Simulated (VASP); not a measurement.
# KNbO3 (001), KO below and NbO2 above, 1 units in VASP

How does KNbO3 (001), KO below and NbO2 above, 1 units behave as a surface?

Program: VASP 6.6.1. Level of theory: PBEsol; plane waves and PAW (K_pv, O, Nb_pv). Results are calculated unless marked as measured.

**1. The starting structure**

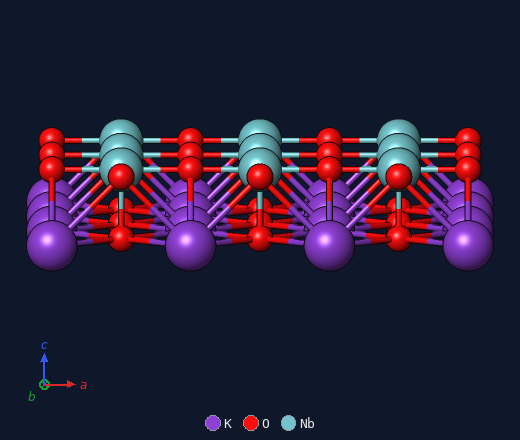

The starting structure, seen nearly edge on (potassium purple, oxygen red, niobium teal). 3×3×1 cells are drawn. Some periodic images of atoms are drawn too.

The cell holds 5 atoms: 1 K, 3 O and 1 Nb. Its edges and angles: a = 4.020 Å, b = 4.020 Å, c = 20.010 Å, α = 90.0°, β = 90.0°, γ = 90.0°. It derives from KNbO3 (perovskite KNbO3). Vacuum lies along c.

**2. Surface relaxation**

All atoms relax at the fixed cell.

Contents of INCAR:

```
SYSTEM = KNbO3
PREC = Normal
ENCUT = 400
EDIFF = 1E-05
NELM = 120
ISMEAR = -1
SIGMA = 0.03
LREAL = .FALSE.
ALGO = Fast
GGA = PS
NBANDS = 24
LASPH = .TRUE.
LORBIT = 11
LWAVE = .FALSE.
LCHARG = .FALSE.
KPAR = 2
IBRION = 2
NSW = 40
ISIF = 2
EDIFFG = -0.03
POTIM = 0.4
MAXMIX = 40
IDIPOL = 3
LDIPOL = .TRUE.
DIPOL = 0.5 0.5 0.51
```

Contents of POSCAR:

```
KNbO3
1.0
    4.0200000000      0.0000000000      0.0000000000
    0.0000000000      4.0200000000      0.0000000000
    0.0000000000      0.0000000000     20.0100000000
K O Nb
1 3 1
Direct
    0.0000000000      0.0000000000      0.4497751124
    0.5000000000      0.5000000000      0.4497751124
    0.0000000000      0.5000000000      0.5502248876
    0.5000000000      0.0000000000      0.5502248876
    0.5000000000      0.5000000000      0.5502248876
```

Contents of KPOINTS:

```
Automatic mesh
0
Gamma
8 8 1
0 0 0
```

PAW data sets: K_pv, O and Nb_pv (PBE family, release 64).

Run with:

```bash
mpirun -np 2 vasp_std
```

Log:

```text
[banner, memory and clock lines left out]
running    2 mpi-ranks, on    1 nodes
 distrk:  each k-point on    1 cores,    2 groups
 distr:  one band on    1 cores,    1 groups

 POSCAR found type information on POSCAR K O Nb
 POSCAR found :  3 types and       5 ions
|                                                                             |
|               ----> ADVICE to this user running VASP <----                  |
|                                                                             |
|     You enforced a specific xc type in the INCAR file but a different       |
|     [... a line on the potential file left out ...]
|     I HOPE YOU KNOW WHAT YOU ARE DOING!                                     |
|                                                                             |

 LDA part: xc-table for (Slater+PW92), standard interpolation
 POSCAR, INCAR and KPOINTS ok, starting setup
 FFT: planning ... GRIDC
 FFT: planning ... GRID_SOFT
 FFT: planning ... GRID
 WAVECAR not read
 entering main loop
       N       E                     dE             d eps       ncg     rms          rms(c)
DAV:   1     0.315483017917E+03    0.31548E+03   -0.14125E+04   840   0.960E+02
DAV:   2     0.854368473566E+01   -0.30694E+03   -0.29646E+03  1152   0.364E+02
DAV:   3    -0.453417998213E+02   -0.53885E+02   -0.53462E+02   776   0.122E+02
DAV:   4    -0.488855896797E+02   -0.35438E+01   -0.35331E+01  1160   0.495E+01
DAV:   5    -0.489135513299E+02   -0.27962E-01   -0.27953E-01   904   0.299E+00    0.356E+01
RMM:   6    -0.396712575126E+02    0.92423E+01   -0.43145E+01   963   0.375E+01    0.112E+01
RMM:   7    -0.395596435837E+02    0.11161E+00   -0.62995E+00   890   0.186E+01    0.135E+01
RMM:   8    -0.382423470133E+02    0.13173E+01   -0.10694E+00   889   0.738E+00    0.538E+00
RMM:   9    -0.381725973237E+02    0.69750E-01   -0.12886E+00   899   0.560E+00    0.258E+00
RMM:  10    -0.380474806817E+02    0.12512E+00   -0.15537E-01   917   0.275E+00    0.628E-01
RMM:  11    -0.380389669058E+02    0.85138E-02   -0.57976E-02   900   0.161E+00    0.665E-01
RMM:  12    -0.380285663990E+02    0.10401E-01   -0.21720E-02   890   0.782E-01    0.402E-01
RMM:  13    -0.380230642200E+02    0.55022E-02   -0.92828E-03   921   0.564E-01    0.347E-01
RMM:  14    -0.380288088065E+02   -0.57446E-02   -0.10056E-02   890   0.458E-01    0.398E-01
RMM:  15    -0.380257214778E+02    0.30873E-02   -0.58170E-03   881   0.356E-01    0.101E-01
RMM:  16    -0.380278949191E+02   -0.21734E-02   -0.12658E-03   820   0.181E-01    0.579E-02
RMM:  17    -0.380287248538E+02   -0.82993E-03   -0.33844E-04   704   0.839E-02    0.389E-02
RMM:  18    -0.380293572973E+02   -0.63244E-03   -0.19083E-04   646   0.792E-02    0.343E-02
RMM:  19    -0.380294331051E+02   -0.75808E-04   -0.53433E-05   570   0.621E-02    0.176E-02
RMM:  20    -0.380294477591E+02   -0.14654E-04   -0.19646E-05   505   0.354E-02    0.968E-03
RMM:  21    -0.380296122586E+02   -0.16450E-03   -0.39620E-05   556   0.385E-02    0.170E-02
RMM:  22    -0.380296305310E+02   -0.18272E-04   -0.10372E-05   465   0.364E-02    0.660E-03
RMM:  23    -0.380296477999E+02   -0.17269E-04   -0.43951E-06   434   0.203E-02    0.930E-03
RMM:  24    -0.380296936079E+02   -0.45808E-04   -0.51725E-06   452   0.194E-02    0.421E-03
RMM:  25    -0.380297031053E+02   -0.94974E-05   -0.25610E-06   411   0.181E-02
   1 F= -.38029703E+02 E0= -.38029703E+02  d E =-.380297E+02
 curvature:   0.00 expect dE= 0.000E+00 dE for cont linesearch  0.000E+00
 trial: gam= 0.00000 g(F)=  0.239E+01 g(S)=  0.000E+00 ort = 0.000E+00 (trialstep = 0.100E+01)
 search vector abs. value=  0.239E+01
 bond charge predicted
       N       E                     dE             d eps       ncg     rms          rms(c)
DAV:   1    -0.346484643556E+02    0.33812E+01   -0.37022E+02   736   0.182E+02    0.185E+01
RMM:   2    -0.403606246395E+02   -0.57122E+01   -0.39621E+01   961   0.447E+01    0.140E+01
RMM:   3    -0.383134007088E+02    0.20472E+01   -0.60183E+00   917   0.213E+01    0.741E+00
RMM:   4    -0.383315261424E+02   -0.18125E-01   -0.15892E+00   943   0.850E+00    0.675E+00
RMM:   5    -0.378708364736E+02    0.46069E+00   -0.54164E-01   967   0.439E+00    0.434E+00
RMM:   6    -0.376713826297E+02    0.19945E+00   -0.55778E-01   937   0.337E+00    0.435E+00
RMM:   7    -0.376832810650E+02   -0.11898E-01   -0.85190E-02   968   0.144E+00    0.414E+00
RMM:   8    -0.376731172028E+02    0.10164E-01   -0.48818E-02   970   0.940E-01    0.334E+00
RMM:   9    -0.376601946451E+02    0.12923E-01   -0.54520E-02   947   0.100E+00    0.199E+00
RMM:  10    -0.376564786593E+02    0.37160E-02   -0.20370E-02   958   0.564E-01    0.153E+00
RMM:  11    -0.376570542455E+02   -0.57559E-03   -0.91700E-03   925   0.475E-01    0.760E-01
RMM:  12    -0.376575145855E+02   -0.46034E-03   -0.26596E-03   932   0.233E-01    0.441E-01
RMM:  13    -0.376580152835E+02   -0.50070E-03   -0.16850E-03   934   0.192E-01    0.407E-02
RMM:  14    -0.376581475328E+02   -0.13225E-03   -0.52899E-04   833   0.982E-02    0.846E-02
RMM:  15    -0.376582047229E+02   -0.57190E-04   -0.20593E-04   705   0.863E-02    0.726E-02
RMM:  16    -0.376582326196E+02   -0.27897E-04   -0.98806E-05   648   0.589E-02    0.900E-02
RMM:  17    -0.376582389771E+02   -0.63575E-05   -0.33080E-05   542   0.561E-02
   2 F= -.37658239E+02 E0= -.37658239E+02  d E =0.371464E+00
[...]
3 F= -.38793705E+02 E0= -.38793705E+02  d E =-.764002E+00
[...]
4 F= -.38830107E+02 E0= -.38830107E+02  d E =-.364013E-01
[...]
5 F= -.38845853E+02 E0= -.38845853E+02  d E =-.521475E-01
[...]
6 F= -.38845910E+02 E0= -.38845910E+02  d E =-.522043E-01
[...]
7 F= -.38842122E+02 E0= -.38842122E+02  d E =0.378734E-02
 trial-energy change:    0.003787  1 .order    0.003870   -0.005893    0.013634
 step:   0.3466(harm=  0.3405)  dis= 0.00163  next Energy=   -38.846817 (dE=-0.908E-03)
 bond charge predicted
       N       E                     dE             d eps       ncg     rms          rms(c)
DAV:   1    -0.388433456065E+02   -0.12307E-02   -0.51536E-01   840   0.745E+00    0.426E-01
RMM:   2    -0.388459670489E+02   -0.26214E-02   -0.46644E-02   948   0.143E+00    0.884E-02
RMM:   3    -0.388466993732E+02   -0.73232E-03   -0.73859E-03   910   0.547E-01    0.245E-02
RMM:   4    -0.388467953728E+02   -0.96000E-04   -0.99063E-04   924   0.201E-01    0.264E-02
RMM:   5    -0.388468125990E+02   -0.17226E-04   -0.18143E-04   676   0.795E-02    0.196E-02
RMM:   6    -0.388468179926E+02   -0.53935E-05   -0.44118E-05   567   0.494E-02
   8 F= -.38846818E+02 E0= -.38846818E+02  d E =-.908305E-03
 curvature:  -0.20 expect dE=-0.339E-05 dE for cont linesearch -0.946E-06
 trial: gam=-0.02332 g(F)=  0.168E-04 g(S)=  0.000E+00 ort = 0.170E-03 (trialstep = 0.972E+00)
 search vector abs. value=  0.123E-04
 reached required accuracy - stopping structural energy minimisation
```

Run time: 2.8 min. Hardware: 2 MPI ranks of Intel Xeon Platinum 8259CL at 2.50GHz (Skylake/Cascade Lake), shared host; peak memory 0.5 GiB.

The logs omit lines about the potential files and the build; timing stands in the text.

From OUTCAR (step 2):

```text
ion  position               nearest neighbor table
   1  0.000  0.000  0.450-   2 2.84   2 2.84   2 2.84   2 2.84   3 2.84   4 2.84   4 2.84   3 2.84
                             5 3.48   5 3.48   5 3.48   5 3.48
   2  0.500  0.500  0.450-   5 2.01   1 2.84   1 2.84   1 2.84   1 2.84
   3  0.000  0.500  0.550-   5 2.01   5 2.01   1 2.84   1 2.84
   4  0.500  0.000  0.550-   5 2.01   5 2.01   1 2.84   1 2.84
   5  0.500  0.500  0.550-   3 2.01   4 2.01   4 2.01   3 2.01   2 2.01   1 3.48   1 3.48   1 3.48
                             1 3.48

  LATTYP: Found a simple tetragonal cell.
 ALAT       =     4.0200000000
 C/A-ratio  =     4.9776119403

 Subroutine GETGRP returns: Found  8 space group operations
 (whereof  8 operations were pure point group operations)

The static configuration has the point symmetry C_4v.

 Found     15 irreducible k-points:

   k-points           NKPTS =     15   k-points in BZ     NKDIM =     15   number of bands    NBANDS=     24

   dimension x,y,z NGX =    20 NGY =   20 NGZ =   98
   dimension x,y,z NGXF=    40 NGYF=   40 NGZF=  196

   ENCUT  =  400.0 eV  29.40 Ry    5.42 a.u.   6.56  6.56 32.63*2*pi/ulx,y,z

   NELECT =      36.0000    total number of electrons

 k-points in reciprocal lattice and weights: Automatic mesh
   0.00000000  0.00000000  0.00000000       0.016
   0.12500000  0.00000000  0.00000000       0.062
   0.25000000  0.00000000  0.00000000       0.062
   0.37500000  0.00000000  0.00000000       0.062
   0.50000000  0.00000000  0.00000000       0.031
   0.12500000  0.12500000  0.00000000       0.062
   0.25000000  0.12500000  0.00000000       0.125
   0.37500000  0.12500000  0.00000000       0.125
   0.50000000  0.12500000  0.00000000       0.062
[...]
0.50000000  0.37500000  0.00000000       0.062
   0.50000000  0.50000000  0.00000000       0.016

 dipolmoment           0.000000      0.000000      0.186602 electrons x Angstroem

 average (electrostatic) potential at core
       1 -16.2611       2 -78.0577       3 -77.4332       4 -77.4332       5 -44.4249

 E-fermi :  -2.9695

 k-point     1 :       0.0000    0.0000    0.0000
  band No.  band energies     occupation
    ...
     14      -5.8518      2.00000
     15      -5.7880      2.00000
     16      -5.0146      2.00000
     17      -4.4190      2.00000
     18      -4.4190      2.00000
     19      -2.2351      0.00000
     20      -0.5719      0.00000
     21      -0.5334      0.00000
     22      -0.5334      0.00000
     23       0.5112      0.00000
    ...

 k-point     2 :       0.1250    0.0000    0.0000
  band No.  band energies     occupation
    ...
     14      -5.8828      2.00000
     15      -5.6344      2.00000
     16      -4.9125      2.00000
     17      -4.7302      2.00000
     18      -4.6089      2.00000
     19      -1.7678      0.00000
     20      -0.6399      0.00000
     21      -0.5188      0.00000
     22      -0.4209      0.00000
     23       0.6579      0.00000
    ...

 k-point     3 :       0.2500    0.0000    0.0000
  band No.  band energies     occupation
    ...
     14      -5.9846      2.00000
     15      -5.5080      2.00000
     16      -5.1934      2.00000
     17      -4.9483      2.00000
     18      -4.7789      2.00000
     19      -0.8808      0.00000
     20      -0.4787      0.00000
     21      -0.3983      0.00000
     22       0.0047      0.00000
     23       1.0599      0.00000
    ...

  Total       -5.6479424     -5.6479424     -1.8229623      0.0000000      0.0000000      0.0000000
  in kB      -27.9834751    -27.9834751     -9.0321072      0.0000000      0.0000000      0.0000000
  external PRESSURE =     -21.6663524 kB  Pullay stress =       0.0000000 kB

  energy-cutoff  :      400.00
  volume of cell :      323.37
      direct lattice vectors                 reciprocal lattice vectors
     4.020000000  0.000000000  0.000000000     0.248756219  0.000000000  0.000000000
     0.000000000  4.020000000  0.000000000     0.000000000  0.248756219  0.000000000
     0.000000000  0.000000000 20.010000000     0.000000000  0.000000000  0.049975012

 POSITION                                       TOTAL-FORCE (eV/Angst)
 -----------------------------------------------------------------------------------
      0.00000      0.00000      9.00212         0.000000      0.000000     -0.015974
      2.01000      2.01000      9.02208         0.000000      0.000000      0.004449
      0.00000      2.01000     11.08417         0.000000     -0.000000      0.008256
      2.01000      0.00000     11.08417         0.000000      0.000000      0.008256
      2.01000      2.01000     10.83746        -0.000000      0.000000     -0.004987
 -----------------------------------------------------------------------------------
    total drift:                                0.000000      0.000000     -0.056677

  FREE ENERGIE OF THE ION-ELECTRON SYSTEM (eV)
  ---------------------------------------------------
  free  energy   TOTEN  =       -38.8468179926 eV

  energy  without entropy=      -38.8468179925  energy(sigma->0) =      -38.84681799

 reached required accuracy - stopping structural energy minimisation

 vacuum level on the upper side and lower side of the slab         2.070        -0.131

 total charge
# of ion       s       p       d       tot
------------------------------------------
    1        0.074   6.124   0.106   6.304
    2        1.601   3.416   0.000   5.017
    3        1.586   3.446   0.000   5.032
    4        1.586   3.446   0.000   5.032
    5        0.433   6.548   2.894   9.875
--------------------------------------------------
tot          5.279  22.980   3.000  31.260

[... 3 further parts left out ...]
```

CONTCAR:

```
KNbO3
   1.00000000000000
     4.0199999999999996    0.0000000000000000    0.0000000000000000
     0.0000000000000000    4.0199999999999996    0.0000000000000000
     0.0000000000000000    0.0000000000000000   20.0100000000000016
  K               O               Nb
     1     3     1
Direct
     0.0000000000000000    0.0000000000000000    0.4498811722124004
     0.5000000000000000    0.5000000000000000    0.4508783805509274
     0.0000000000000000    0.5000000000000000    0.5539314812539654
     0.5000000000000000    0.0000000000000000    0.5539314812539654
     0.5000000000000000    0.5000000000000000    0.5416023723287440
```

The gap is read on the k-mesh alone, so it is an upper bound where the band edges lie off the mesh. The PAW data sets were made with PBE, which is usual practice but a small mismatch for other functionals. The run keeps the 8 symmetry operations of its start, so it cannot find a distortion of lower symmetry.

Relaxation path:

| step | energy less that of the first step (eV) | largest force (eV/Å) |
| --- | --- | --- |
| 1 | 0.0000 | 6.5504 |
| 2 | 0.3715 | 14.7186 |
| 3 | -0.7640 | 0.8348 |
| 4 | -0.8004 | 0.3492 |
| 5 | -0.8162 | 0.2727 |
| 6 | -0.8162 | 0.2886 |
| 7 | -0.8124 | 0.6839 |
| 8 | -0.8171 | 0.0160 |

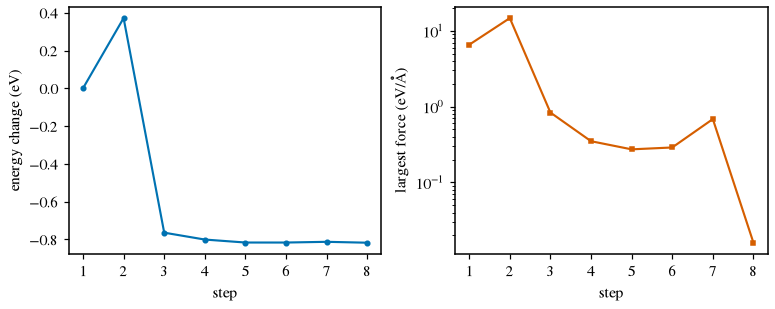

Energy and largest force along the relaxation.

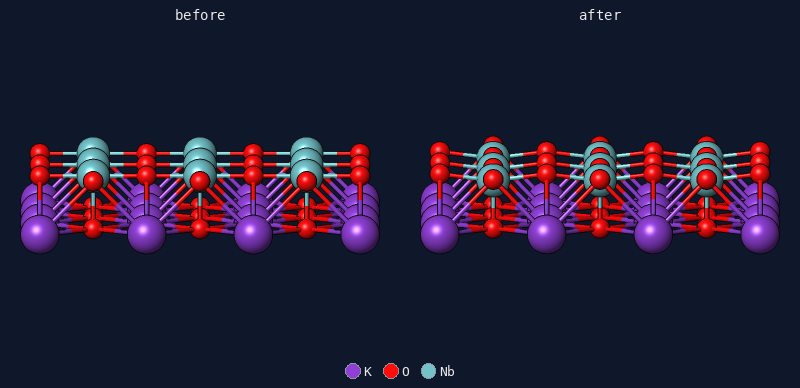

Before and after, at one scale.

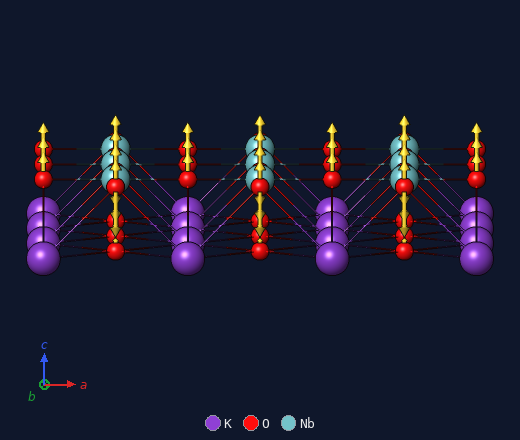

Displacements in the relaxation, exaggerated; the longest in the cell stands for 0.17 Å. 3×3×1 cells are drawn. Some periodic images of atoms are drawn too.

The atoms that moved most (Å):

| atom | dx | dy | dz | length |
| --- | --- | --- | --- | --- |
| Nb5 | 0.000 | 0.000 | -0.173 | 0.173 |
| O4 | 0.000 | 0.000 | 0.074 | 0.074 |
| O3 | 0.000 | 0.000 | 0.074 | 0.074 |
| O2 | 0.000 | 0.000 | 0.022 | 0.022 |

Final coordinates:

```
K O Nb
1.0
     4.02000    0.00000    0.00000
     0.00000    4.02000    0.00000
     0.00000    0.00000   20.01000
K O Nb
1 3 1
Direct
  0.00000 0.00000 0.44988
  0.50000 0.50000 0.45088
  0.00000 0.50000 0.55393
  0.50000 0.00000 0.55393
  0.50000 0.50000 0.54160
```

Numbers from this step:

```yaml
electronic_steps: 90
electrons: 36
free_energy_toten: -38.85 eV
fermi_energy: -2.970 eV
metallic: no
dipole_moment: 0, 0, 0.1866 e·Å
gap_on_the_k_mesh: 1.337 eV
least_direct_gap_on_the_k_mesh: 2.184 eV
```

The run ended after 8 ionic steps, 0.817 eV below its first step, once the forces on the free atoms met EDIFFG = -0.03.

VASP counts the dipole in electrons times Å, so a positive number points the physical dipole along −c.

(Continued in part 2 of 4.)

[Lines on the potential files, build, host, timing and source positions are cut from VASP's logs without a mark.]

[Logs are printed without paths, hosts, clocks, repeated set-up lines and the standing remarks that a program may print on its own settings, such as how far it seeks lower states.]

[Hosts, paths, dates, database ids (printed as entryN), source tags and the programs' standing remarks are cut or masked in the printed files.]

[Runs that stopped without an error message from VASP are left out.]

[In band tables of VASP the shares of atoms and orbitals are scaled to a sum of 1 inside the atoms' spheres.]
